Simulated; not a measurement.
**Atomic calculation for N (charge +0.5)**

System: N with charge +0.5 in the configuration [He] 2s2 2p2.5 (2p: 1.5 up, 1 down).
Method: scalar-relativistic Kohn-Sham, r2SCAN, spin-polarised, spherical densities, finite nucleus (the in-house radial solver).

**Input file**
```
Z 7
configuration [He] 2s2 2p1.5 2p1
relativity scalar-relativistic
functional r2scan,r2scan
spin polarised
nucleus finite rms 2.5582 fm
c 137.035999084
```

Energies in input and log are in hartree, lengths in bohr (the nuclear radius in fm).

Launched within a batch (the task file carries these settings):
```bash
python <driver script> task.json out
```

**Output**
```
1s      1   1.0000         -14.61205700
2s      1   1.0000          -0.98040915
2p      1   1.5000          -0.51508981
1s      2   1.0000         -14.59847750
2s      2   1.0000          -0.94090842
2p      2   1.0000          -0.47527004
Etot -54.273615894261724
Ekin 54.174974976586604
Encl -126.16817182438672
Eh 24.120647942485867
Exc -6.401066988947486
err 9.452497318672236e-07
it 16
```

**Orbitals**

```tsv
orbital	occupation	energy (eV)	⟨r⟩ (bohr)	outer maximum (bohr)
1s up	1	−397.614	0.2293	0.148
1s down	1	−397.245	0.2290	0.148
2s up	1	−26.678	1.277	0.999
2s down	1	−25.603	1.290	1.01
2p up	1.5	−14.016	1.353	0.952
2p down	1	−12.933	1.383	0.966
```

**Slater integrals of the outer shells (hartree)**

| integral | value |
| --- | --- |
| F0(2p,2p) | 0.6833 |
| F2(2p,2p) | 0.3084 |
| F0(2p,2s) | 0.6955 |
| G1(2p,2s) | 0.4264 |
| F0(2p,1s) | 0.9829 |
| G1(2p,1s) | 0.0981 |
| F0(2s,2s) | 0.7120 |
| F0(2s,1s) | 1.0093 |
| G0(2s,1s) | 0.0728 |
| F0(1s,1s) | 4.1135 |

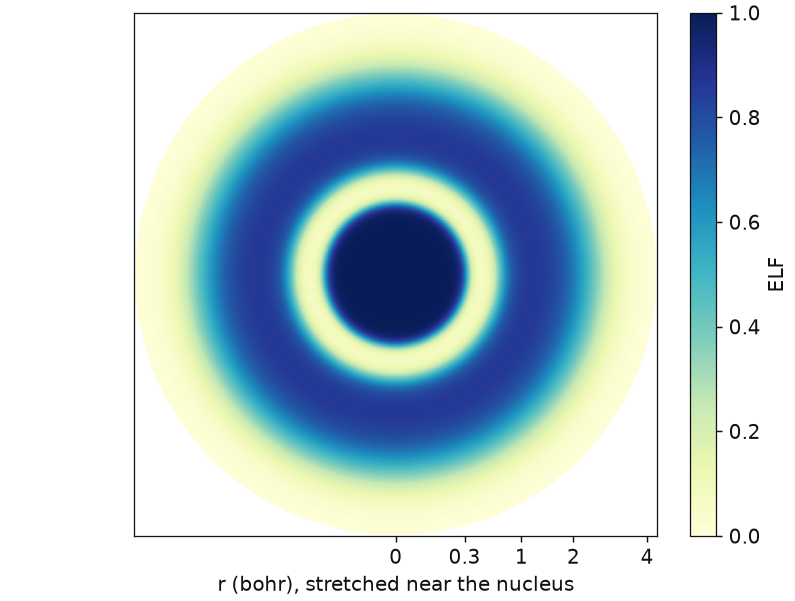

The electron localisation function as a disc about the nucleus, with the radius drawn as r to the power 0.5. Rings of low ELF, its minima, lie near r = 0.017, 0.021, 0.026, 0.030, 0.037, 0.048, 0.060 and 0.48 bohr and part the shells. Its maxima away from the nucleus lie near 0.019 bohr (1.00), 0.024 bohr (1.00), 0.027 bohr (1.00), 0.033 bohr (1.00), 0.041 bohr (1.00), 0.051 bohr (1.00), 0.064 bohr (1.00) and 1.2 bohr (0.86).

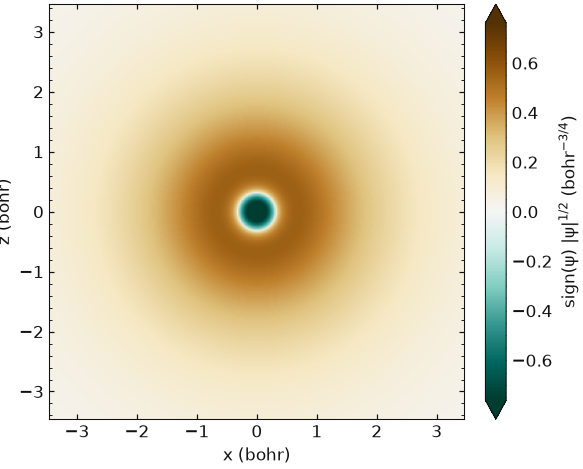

The 2s orbital of up spin. In the xz plane through the nucleus, the colour gives the signed square root of ψ. The radial function comes from the spherical calculation and is multiplied by a real spherical harmonic; the overall sign is chosen so that the largest lobe of P(r) is positive; at the scalar-relativistic level it is the large component. It has no angular node and 1 radial node, at r = 0.319 bohr. The outermost maximum of P² lies at 0.999 bohr, ⟨r⟩ = 1.28 bohr, 90 % of the charge lies within 2.03 bohr, and the eigenvalue is −26.7 eV, with 1 electron in the shell for this spin.

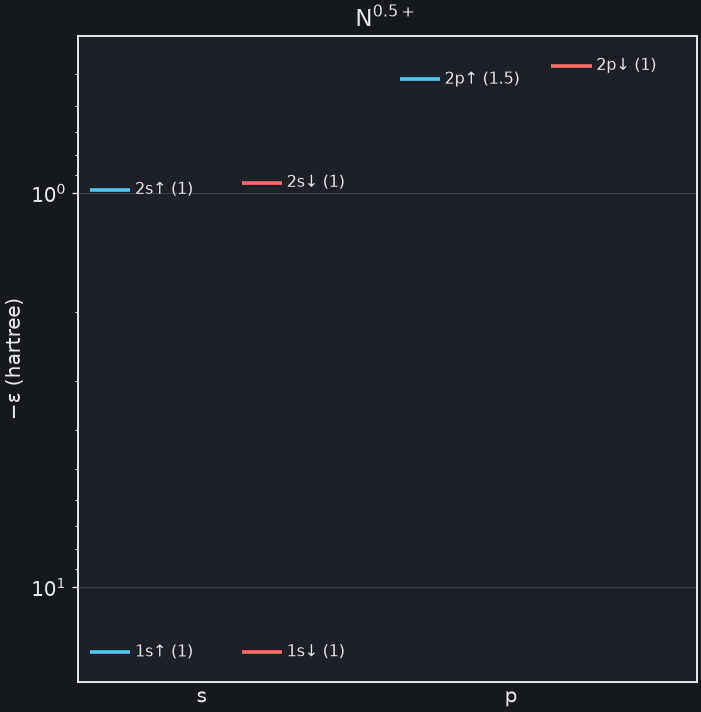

All occupied levels, on a logarithmic scale of binding energy, are drawn by angular momentum (occupations in brackets, up spins at the left of each column and down spins at the right). The highest occupied level is 2p down at −0.475 hartree. The highest 4 occupied levels, from the top down, are 2p down (−0.475 hartree), 2p up (−0.515 hartree), 2s down (−0.941 hartree), 2s up (−0.980 hartree). The largest exchange splitting (down less up) among the shells drawn in both spins is that of 2p, 0.0398 hartree.

**Key numbers**

- outcome: converged
- total energy: −54.273616 hartree
- kinetic energy: 54.174975 hartree
- electron–nucleus energy: −126.168172 hartree
- Hartree energy: 24.120648 hartree
- exchange–correlation energy: −6.401067 hartree
- radius at density 0.001 e/bohr³: 3.21 bohr
- SCF iterations: 16
- hardware: 1 thread of Intel Xeon @ 2.90GHz, 163 GiB of memory available, shared host

Cost: the run behind this took 0.1 s on one thread of Intel Xeon Platinum 8375C. The machine was shared with other jobs, which can slow a run.
